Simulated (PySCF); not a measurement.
Excited-state calculation of C6H6ClNO

System: C6H6ClNO, SMILES C=Cc1oc(Cl)nc1C.
Method: TDA HSE06/MINI, vertical, gas phase, core orbitals frozen in the response (PySCF 2.14.0).

The geometry comes from this level: GFN2-xTB. It belongs to a series of runs on one base structure; here: HSE06/MINI; 3 states, TDA; grid level 3.

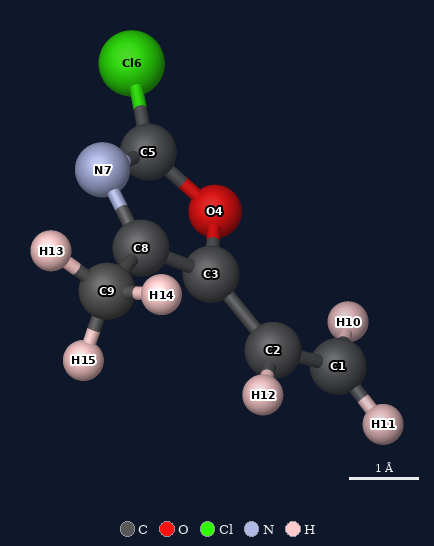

Figure 1. The structure (ball-and-stick view, seen at a tilt; atoms are numbered from 1 in the order of the input).

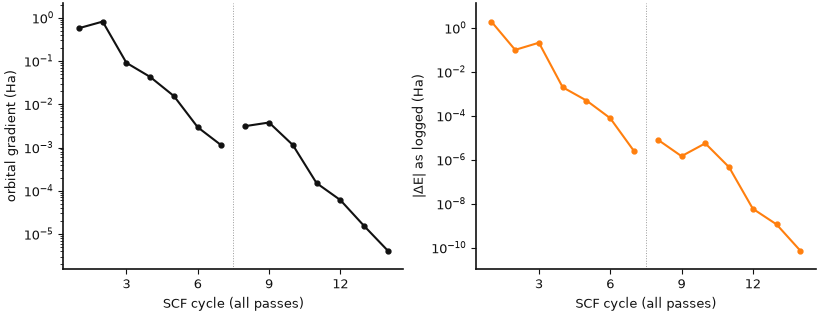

Figure 2. Convergence of the self-consistent field: orbital gradient and size of the energy change against the SCF cycle. The dotted line marks the change from a coarse to the final integration grid. The first 7 cycles use a coarse grid, the final grid takes over at cycle 8, and the field converges after 14 cycles in all.

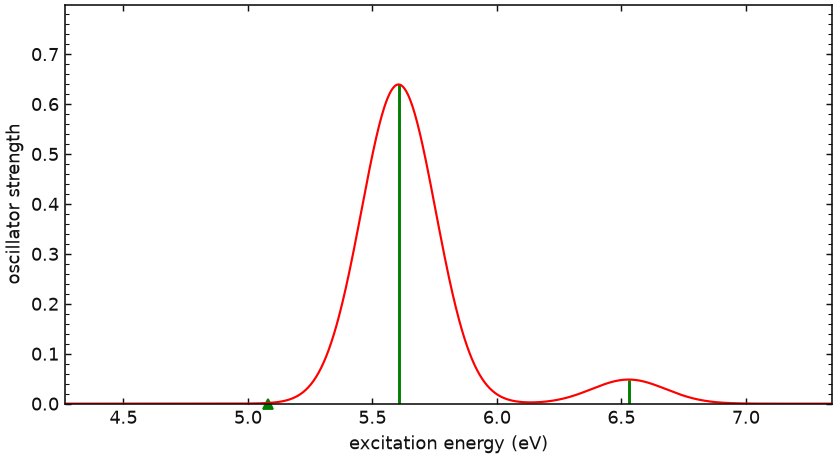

Figure 3. Computed excitations as sticks (degenerate states added up, dark ones marked on the axis), with a Gaussian envelope of 0.35 eV full width at half maximum, scaled to the tallest. Of the 3 states the lowest lies at 5.08 eV (f = 0.000); the strongest line is at 5.61 eV, or 221 nm (f = 0.639).

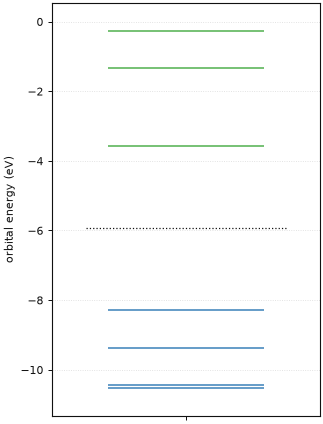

Figure 4. Orbital energies near the frontier; the dotted line parts filled from empty levels, and levels within 0.02 eV of each other stand side by side. Highest filled −8.27 eV, lowest empty −3.58 eV, 4.69 eV apart.

The input and output of the run follow.

### Input file
```
{"job": {"kind": "uv", "xc": "HSE06", "basis": "MINI", "nstates": 3, "ntriplets": 2, "tda": true, "grid": 3}, "charge": 0, "multiplicity": 1}
C      2.370098    -1.262082    -0.132220
C      1.048075    -1.141436    -0.058087
C      0.352202     0.115739    -0.022680
O      1.029084     1.307159    -0.065515
C      0.069691     2.235945    -0.013994
Cl     0.518089     3.856744    -0.045002
N     -1.134521     1.773854     0.056936
C     -0.989595     0.411791     0.053292
C     -2.160659    -0.496227     0.124480
H      3.008115    -0.395810    -0.170091
H      2.847753    -2.225253    -0.156286
H      0.401787    -2.006702    -0.019474
H     -3.065069     0.101148     0.180551
H     -2.095432    -1.134425     1.004295
H     -2.204032    -1.132454    -0.758115
```

The first line tells a small driver script what to run in PySCF; the rest is the geometry in Å.

Command:
```bash
OMP_NUM_THREADS=1 python <driver script> task.json out
```

### The program's output
```
coarse grid: 14008 points
cycle   1  E = -816.6532434998  dE =  1.925e+00  |g| = 5.715e-01  |ddm| = 6.542e+00
cycle   2  E = -816.5540031685  dE =  9.924e-02  |g| = 8.127e-01  |ddm| = 2.277e+00
cycle   3  E = -816.7641441020  dE = -2.101e-01  |g| = 9.049e-02  |ddm| = 1.377e+00
cycle   4  E = -816.7661157958  dE = -1.972e-03  |g| = 4.271e-02  |ddm| = 1.910e-01
cycle   5  E = -816.7666083109  dE = -4.925e-04  |g| = 1.542e-02  |ddm| = 7.632e-02
cycle   6  E = -816.7666855660  dE = -7.726e-05  |g| = 2.937e-03  |ddm| = 2.917e-02
cycle   7  E = -816.7666880333  dE = -2.467e-06  |g| = 1.117e-03  |ddm| = 6.614e-03
final grid: 190424 points
cycle   8  E = -816.7932495207  dE = -8.158e-06  |g| = 3.120e-03  |ddm| = 1.850e-02
cycle   9  E = -816.7932480798  dE =  1.441e-06  |g| = 3.778e-03  |ddm| = 1.391e-02
cycle  10  E = -816.7932536148  dE = -5.535e-06  |g| = 1.145e-03  |ddm| = 8.206e-03
cycle  11  E = -816.7932540713  dE = -4.565e-07  |g| = 1.503e-04  |ddm| = 2.072e-03
cycle  12  E = -816.7932540772  dE = -5.845e-09  |g| = 6.110e-05  |ddm| = 3.018e-04
cycle  13  E = -816.7932540783  dE = -1.131e-09  |g| = 1.540e-05  |ddm| = 1.070e-04
cycle  14  E = -816.7932540784  dE = -7.185e-11  |g| = 4.117e-06  |ddm| = 2.928e-05
converged SCF energy = -816.7932540784

Static polarisability (au): isotropic 59.613, principal 16.875 69.923 92.042

Singlet excitations
state   eV       nm        f      main configurations
  1   5.0823    244.0   0.00008   H-1->L 0.98
  2   5.6050    221.2   0.63921   H->L 0.89
  3   6.5293    189.9   0.04823   H->L+1 0.48, H-2->L 0.41

Triplet excitations (Tamm-Dancoff, eV): 3.0497 4.8747
```

### Results in brief

```tsv
quantity	value
outcome	converged
total energy	−816.793254 hartree
HOMO	−8.27 eV
LUMO	−3.58 eV
dipole moment	1.85 D
mean polarisability	59.61 a.u.
lowest singlet excitation	5.08 eV
hardware	1 CPU thread, shared host
wall time	11 s
peak memory	0.52 GiB
```

### Remarks

Settings chosen away from the usual ones: HSE06/MINI; 3 states, TDA; grid level 3.

Hardware used: one thread of Arm Neoverse V2. The machine was shared with other jobs.
